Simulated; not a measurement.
**Geometry relaxation, with input and output: SiN2H4**

System: SiN2H4.
Method: PBE0/def2-SVP, RKS.

Figures and captions count atoms from 1; the log counts them from 0 in places.

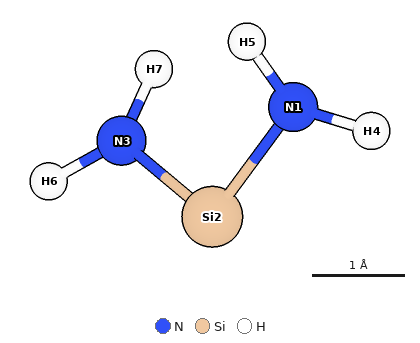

*The starting structure (ball-and-stick view, seen at a tilt; atoms are numbered from 1 in the order of the input).*

Bond lengths as drawn: H–N 1.01 Å and N–Si 1.70 to 1.71 Å.

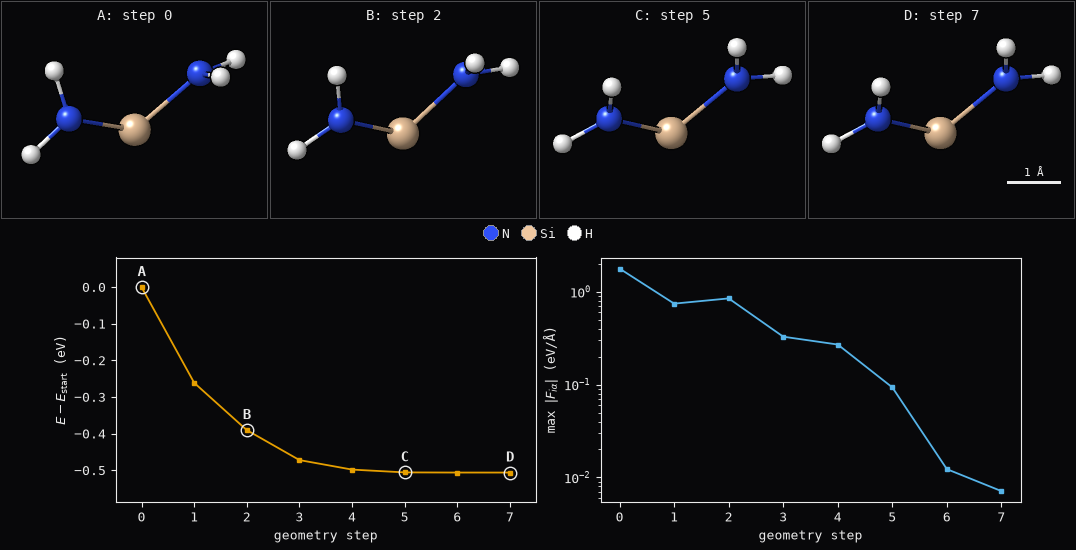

*Frames of the relaxation (ball-and-stick view, seen at a tilt) above the curves, on which the letters mark them (the first geometry is step 0 here and step 1 in the log).*

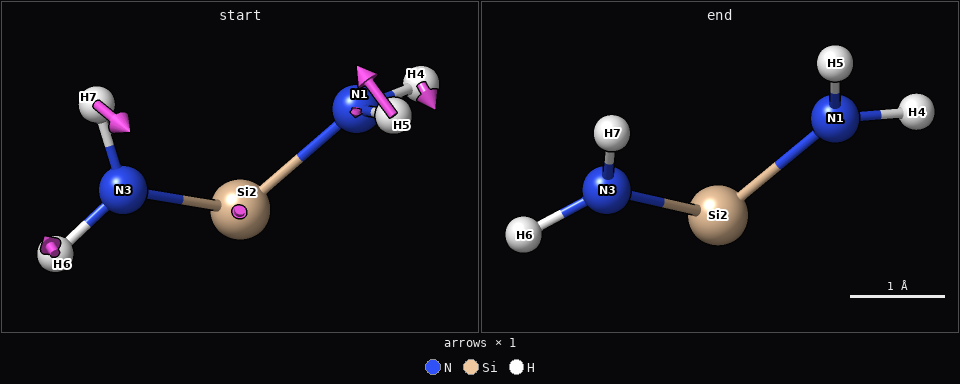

*Before (left) and after (right) the relaxation, at one scale (ball-and-stick view, seen at a tilt). The pink arrows give the displacements, at true length.*

The atom that moves furthest after the best rigid fit is H5 (0.71 Å). Largest moves by element: H 0.71 Å, Si 0.16 Å, N 0.11 Å. Among the contacts that change: Si2–N3 1.701 → 1.728 Å, N1–Si2 1.712 → 1.728 Å, N1–H5 1.008 → 1.016 Å, N1–H4 1.008 → 1.013 Å. Among the angles that change: Si2–N1–H5 119.1° → 128.2°, Si2–N3–H7 121.3° → 128.2°, N1–Si2–N3 106.6° → 100.1°. The energy falls by 0.506 eV in 7 geometry steps. Largest force component: 1.8 eV/Å at the start, 0.0071 eV/Å at the end. (Atoms are counted from 1 in the order of the input.)

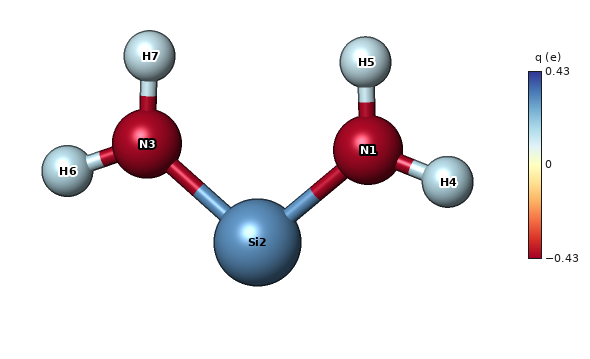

*Mulliken charges, as the colour of each atom (ball-and-stick view, seen at a tilt; atoms are numbered from 1 in the order of the input).*

By element: N −0.41, Si +0.29 and H +0.12 to +0.14 e.

The input that produced these results follows, with the program's output.

### The input
```yaml
crystal:
  periodic: [false, false, false]
  atoms:
    - {symbol: N, position_ang: [-0.814900, 1.031500, -0.359900]}
    - {symbol: Si, position_ang: [0.517200, -0.020700, -0.581300]}
    - {symbol: N, position_ang: [0.780300, -0.793300, 0.910700]}
    - {symbol: H, position_ang: [-1.331700, 1.348900, -1.165000]}
    - {symbol: H, position_ang: [-0.763800, 1.744700, 0.350200]}
    - {symbol: H, position_ang: [1.648600, -1.254800, 1.120500]}
    - {symbol: H, position_ang: [0.011100, -1.142300, 1.463200]}
basis:
  gaussian: {orbitals: def2-SVP}
hamiltonian: {xc: {name: PBE0}}
relax: {}
```

Run as:
```bash
dft run job.yaml --threads 1 --pin off --max-ram 3480MiB --events-out events.jsonl --progress --plain --runs-dir runs
```

### The program's output
```
The last accepted step is kept in runs//last_step.txt (removed where the run ends without a failure and the disk answers)
Functional definition: PBE0
  name "PBE0"
  parameter a = 0.25
  parameter kappa = 0.804
  parameter beta = 0.06672455060314922
  exchange = (1 - a)*pbe_x(kappa = kappa, mu = beta*pi^2/3) + a*exact_x
  correlation = pbe_c(beta = beta)
709 factors; integrals over basis functions are off by at most 2.1e-4 eV
mean field evaluation 1: about -10901.9418 eV, gradient 6.9e1 eV
mean field evaluation 2: about -10889.4162 eV, gradient 9.7e1 eV
mean field evaluation 4: about -10911.3858 eV, gradient 2.5e0 eV
mean field evaluation 8: about -10911.4030 eV, gradient 2.4e-2 eV
mean field -10911.40301966 eV, -400.9866649577 hartree, gradient 3.8e-5 eV, S^2 0.000000; 0 other end points of the search recorded, 0 dependent functions left out
the calculation of the forces begins
reference -10911.40304354 eV, -400.9866658355 hartree; 16, 16 occupied and 50, 50 virtual orbitals, 709 factors
relax step   1: F+E_penalty+E_count = -10911.40301966 eV  Δ(F+E_penalty+E_count) = +0.000e0 eV  max|allowed force component| = 1.775e0 eV/Å  Δτ_max = 0.0000 Å  (22 SCF iters, accepted)
these checks for a lower state are left out or cut short: starts, cluster_reference, orbital_swaps, neighbouring_geometries, increment
709 factors; integrals over basis functions are off by at most 2.4e-4 eV
mean field evaluation 16: about -10911.6626 eV, gradient 2.4e-1 eV
mean field -10911.66413990 eV, -400.9962609498 hartree, gradient 1.7e-5 eV, S^2 0.000000; 0 other end points of the search recorded, 0 dependent functions left out
the calculation of the forces begins
reference -10911.66416380 eV, -400.9962618282 hartree; 16, 16 occupied and 50, 50 virtual orbitals, 709 factors
relax step   2: F+E_penalty+E_count = -10911.66413990 eV  Δ(F+E_penalty+E_count) = -2.611e-1 eV  max|allowed force component| = 7.450e-1 eV/Å  Δτ_max = 0.1968 Å  (26 SCF iters, accepted)
these checks for a lower state are left out or cut short: starts, cluster_reference, orbital_swaps, neighbouring_geometries, increment
709 factors; integrals over basis functions are off by at most 2.6e-4 eV
mean field -10911.79330050 eV, -401.0010075141 hartree, gradient 1.8e-5 eV, S^2 0.000000; 0 other end points of the search recorded, 0 dependent functions left out
the calculation of the forces begins
reference -10911.79332431 eV, -401.0010083893 hartree; 16, 16 occupied and 50, 50 virtual orbitals, 709 factors
relax step   3: F+E_penalty+E_count = -10911.79330050 eV  Δ(F+E_penalty+E_count) = -1.292e-1 eV  max|allowed force component| = 8.481e-1 eV/Å  Δτ_max = 0.1969 Å  (26 SCF iters, accepted)
these checks for a lower state are left out or cut short: starts, cluster_reference, orbital_swaps, neighbouring_geometries, increment
709 factors; integrals over basis functions are off by at most 2.7e-4 eV
mean field evaluation 32: about -10911.8750 eV, gradient 7.7e-4 eV
mean field -10911.87504965 eV, -401.0040117402 hartree, gradient 2.4e-5 eV, S^2 0.000000; 0 other end points of the search recorded, 0 dependent functions left out
the calculation of the forces begins
reference -10911.87507370 eV, -401.0040126240 hartree; 16, 16 occupied and 50, 50 virtual orbitals, 709 factors
relax step   4: F+E_penalty+E_count = -10911.87504965 eV  Δ(F+E_penalty+E_count) = -8.175e-2 eV  max|allowed force component| = 3.281e-1 eV/Å  Δτ_max = 0.1999 Å  (26 SCF iters, accepted)
these checks for a lower state are left out or cut short: starts, cluster_reference, orbital_swaps, neighbouring_geometries, increment
709 factors; integrals over basis functions are off by at most 3.7e-4 eV
mean field -10911.90100919 eV, -401.0049657354 hartree, gradient 1.1e-5 eV, S^2 0.000000; 0 other end points of the search recorded, 0 dependent functions left out
the calculation of the forces begins
reference -10911.90103331 eV, -401.0049666221 hartree; 16, 16 occupied and 50, 50 virtual orbitals, 709 factors
relax step   5: F+E_penalty+E_count = -10911.90100919 eV  Δ(F+E_penalty+E_count) = -2.596e-2 eV  max|allowed force component| = 2.700e-1 eV/Å  Δτ_max = 0.1996 Å  (27 SCF iters, accepted)
these checks for a lower state are left out or cut short: starts, cluster_reference, orbital_swaps, neighbouring_geometries, increment
709 factors; integrals over basis functions are off by at most 3.6e-4 eV
mean field -10911.90867944 eV, -401.0052476121 hartree, gradient 2.7e-5 eV, S^2 0.000000; 0 other end points of the search recorded, 0 dependent functions left out
the calculation of the forces begins
reference -10911.90870365 eV, -401.0052485016 hartree; 16, 16 occupied and 50, 50 virtual orbitals, 709 factors
relax step   6: F+E_penalty+E_count = -10911.90867944 eV  Δ(F+E_penalty+E_count) = -7.670e-3 eV  max|allowed force component| = 9.331e-2 eV/Å  Δτ_max = 0.0387 Å  (23 SCF iters, accepted)
these checks for a lower state are left out or cut short: starts, cluster_reference, orbital_swaps, neighbouring_geometries, increment
709 factors; integrals over basis functions are off by at most 3.6e-4 eV
mean field -10911.90908360 eV, -401.0052624648 hartree, gradient 2.9e-5 eV, S^2 0.000000; 0 other end points of the search recorded, 0 dependent functions left out
the calculation of the forces begins
reference -10911.90910779 eV, -401.0052633535 hartree; 16, 16 occupied and 50, 50 virtual orbitals, 709 factors
relax step   7: F+E_penalty+E_count = -10911.90908360 eV  Δ(F+E_penalty+E_count) = -4.042e-4 eV  max|allowed force component| = 1.229e-2 eV/Å  Δτ_max = 0.0045 Å  (24 SCF iters, accepted)
these checks for a lower state are left out or cut short: starts, cluster_reference, orbital_swaps, neighbouring_geometries, increment
709 factors; integrals over basis functions are off by at most 3.6e-4 eV
mean field -10911.90910280 eV, -401.0052631702 hartree, gradient 2.6e-5 eV, S^2 0.000000; 0 other end points of the search recorded, 0 dependent functions left out
the calculation of the forces begins
reference -10911.90912697 eV, -401.0052640586 hartree; 16, 16 occupied and 50, 50 virtual orbitals, 709 factors
relax step   8: F+E_penalty+E_count = -10911.90910280 eV  Δ(F+E_penalty+E_count) = -1.920e-5 eV  max|allowed force component| = 7.125e-3 eV/Å  Δτ_max = 0.0022 Å  (18 SCF iters, accepted)
709 factors; integrals over basis functions are off by at most 3.6e-4 eV
mean field evaluation 64: about -10911.9060 eV, gradient 1.8e-1 eV
mean field -10911.90910280 eV, -401.0052631702 hartree, gradient 2.6e-5 eV, S^2 0.000000; 1 other end points of the search recorded, 0 dependent functions left out
the calculation of the forces begins
reference -10911.90912697 eV, -401.0052640586 hartree; 16, 16 occupied and 50, 50 virtual orbitals, 709 factors
Total energy: -10911.90912697 eV, -401.0052640586 hartree
Atom 0 at    -0.723276     1.021195    -0.408843 Å, force     0.006638    -0.007125     0.002633 eV/Å
Atom 1 at     0.564522    -0.087405    -0.724965 Å, force    -0.003775     0.001624     0.006257 eV/Å
Atom 2 at     0.769391    -0.772863     0.848400 Å, force    -0.004434     0.006420    -0.006961 eV/Å
Atom 3 at    -1.092268     1.600805    -1.153601 Å, force    -0.000710     0.001546    -0.002963 eV/Å
Atom 4 at    -1.201540     1.193646     0.470982 Å, force     0.001666    -0.002029     0.001849 eV/Å
Atom 5 at     1.473887    -1.483508     1.007827 Å, force     0.002750    -0.002588    -0.000054 eV/Å
Atom 6 at     0.256084    -0.557870     1.698600 Å, force    -0.002134     0.002151    -0.000761 eV/Å
Dipole moment:    -0.246443     0.096300     0.430018 e Å
```

### Trajectory as extended XYZ (Å, eV, eV/Å), 8 frames, from step=1 to step=8
```
7
Properties=species:S:1:pos:R:3:forces:R:3 step=1 energy=-10911.40302
N    -0.8149    1.0315   -0.3599   -0.3293  -0.1304   0.4616
Si    0.5172   -0.0207   -0.5813    1.0419  -0.2821  -1.7750
N     0.7803   -0.7933    0.9107   -0.4488   0.2155   0.5354
H    -1.3317    1.3489   -1.1650    0.0408   0.2169  -0.2865
H    -0.7638    1.7447    0.3502   -0.4078   0.1429   0.5491
H     1.6486   -1.2548    1.1205    0.2667  -0.3287  -0.0721
H     0.0111   -1.1423    1.4632   -0.1635   0.1658   0.5876
7
Properties=species:S:1:pos:R:3:forces:R:3 step=2 energy=-10911.66414
N    -0.8041    0.9874   -0.3771   -0.1192   0.5348   0.5823
Si    0.5596   -0.0372   -0.6560    0.3882  -0.1700  -0.7450
N     0.7860   -0.7641    0.8840   -0.5982  -0.1409   0.6527
H    -1.2701    1.4053   -1.1809    0.1828   0.0603   0.2031
H    -0.8484    1.6000    0.4534   -0.3103  -0.5593  -0.4583
H     1.6162   -1.3166    1.0818   -0.1984  -0.0292  -0.0388
H     0.0077   -0.9608    1.5332    0.6551   0.3043  -0.1961
7
Properties=species:S:1:pos:R:3:forces:R:3 step=3 energy=-10911.79330
N    -0.7873    0.9658   -0.3972    0.0335   0.5083   0.5190
Si    0.5766   -0.0661   -0.7137   -0.0834  -0.0146  -0.0236
N     0.7853   -0.7466    0.8635   -0.4328  -0.0822   0.4072
H    -1.2034    1.4807   -1.1750    0.1304  -0.0595   0.3375
H    -0.9424    1.4384    0.5153   -0.0947  -0.5251  -0.8481
H     1.5706   -1.3635    1.0596   -0.2191   0.0564   0.0148
H     0.0473   -0.7948    1.5859    0.6660   0.1168  -0.4068
7
Properties=species:S:1:pos:R:3:forces:R:3 step=4 energy=-10911.87505
N    -0.7794    0.9786   -0.4168    0.0591   0.1905   0.1406
Si    0.5464   -0.0954   -0.7145    0.0497   0.0235  -0.1020
N     0.8032   -0.7347    0.8721   -0.0754  -0.1509   0.0193
H    -1.1129    1.5734   -1.1750    0.0198  -0.1457   0.2621
H    -1.0906    1.3051    0.5018   -0.0414  -0.0997  -0.3281
H     1.5297   -1.4351    1.0172   -0.2421   0.1708   0.0339
H     0.1504   -0.6779    1.6536    0.2302   0.0114  -0.0258
7
Properties=species:S:1:pos:R:3:forces:R:3 step=5 energy=-10911.90101
N    -0.7197    1.0070   -0.4151   -0.1975   0.2394   0.0269
Si    0.5866   -0.0775   -0.7356   -0.0570  -0.0329   0.0141
N     0.7658   -0.7726    0.8361    0.0644  -0.0944   0.2700
H    -1.1038    1.6148   -1.1316    0.1363  -0.0953  -0.0733
H    -1.2048    1.1721    0.4641    0.0868  -0.1117   0.0340
H     1.4463   -1.5011    1.0257    0.0306   0.0542  -0.1482
H     0.2764   -0.5287    1.6950   -0.0637   0.0408  -0.1236
7
Properties=species:S:1:pos:R:3:forces:R:3 step=6 energy=-10911.90868
N    -0.7221    1.0205   -0.4063    0.0139   0.0091  -0.0933
Si    0.5636   -0.0902   -0.7274   -0.0425   0.0275   0.0790
N     0.7677   -0.7709    0.8487    0.0589  -0.0457  -0.0497
H    -1.0875    1.6014   -1.1522   -0.0028  -0.0040   0.0022
H    -1.2070    1.1927    0.4690    0.0043  -0.0098   0.0436
H     1.4729   -1.4818    1.0053   -0.0037  -0.0013   0.0046
H     0.2592   -0.5577    1.7013   -0.0281   0.0241   0.0135
7
Properties=species:S:1:pos:R:3:forces:R:3 step=7 energy=-10911.90908
N    -0.7236    1.0214   -0.4090    0.0010  -0.0046   0.0123
Si    0.5641   -0.0874   -0.7244   -0.0023   0.0008   0.0047
N     0.7693   -0.7732    0.8487   -0.0092   0.0080   0.0042
H    -1.0915    1.6010   -1.1542   -0.0020   0.0033  -0.0069
H    -1.2032    1.1946    0.4702    0.0073  -0.0054  -0.0030
H     1.4742   -1.4836    1.0070    0.0044  -0.0044  -0.0002
H     0.2574   -0.5588    1.7001    0.0008   0.0021  -0.0111
7
Properties=species:S:1:pos:R:3:forces:R:3 step=8 energy=-10911.90910
N    -0.7233    1.0212   -0.4088    0.0066  -0.0071   0.0026
Si    0.5645   -0.0874   -0.7250   -0.0038   0.0016   0.0063
N     0.7694   -0.7729    0.8484   -0.0044   0.0064  -0.0070
H    -1.0923    1.6008   -1.1536   -0.0007   0.0015  -0.0030
H    -1.2015    1.1936    0.4710    0.0017  -0.0020   0.0018
H     1.4739   -1.4835    1.0078    0.0027  -0.0026  -0.0001
H     0.2561   -0.5579    1.6986   -0.0021   0.0022  -0.0008
```

### Key numbers

```json
{"quantity": "outcome", "value": "converged"}
{"quantity": "total energy", "value": "−401.005264 hartree"}
{"quantity": "basis functions", "value": "66"}
{"quantity": "largest force", "value": "0.010 eV/Å"}
{"quantity": "SCF solution under orbital rotations", "value": "stable"}
{"quantity": "dipole moment", "value": "2.43 D"}
{"quantity": "hardware", "value": "1 thread of Arm Neoverse V1, 24 GiB of memory available, shared host"}
{"quantity": "wall time", "value": "16 s"}
{"quantity": "peak memory", "value": "0.12 GiB"}
```
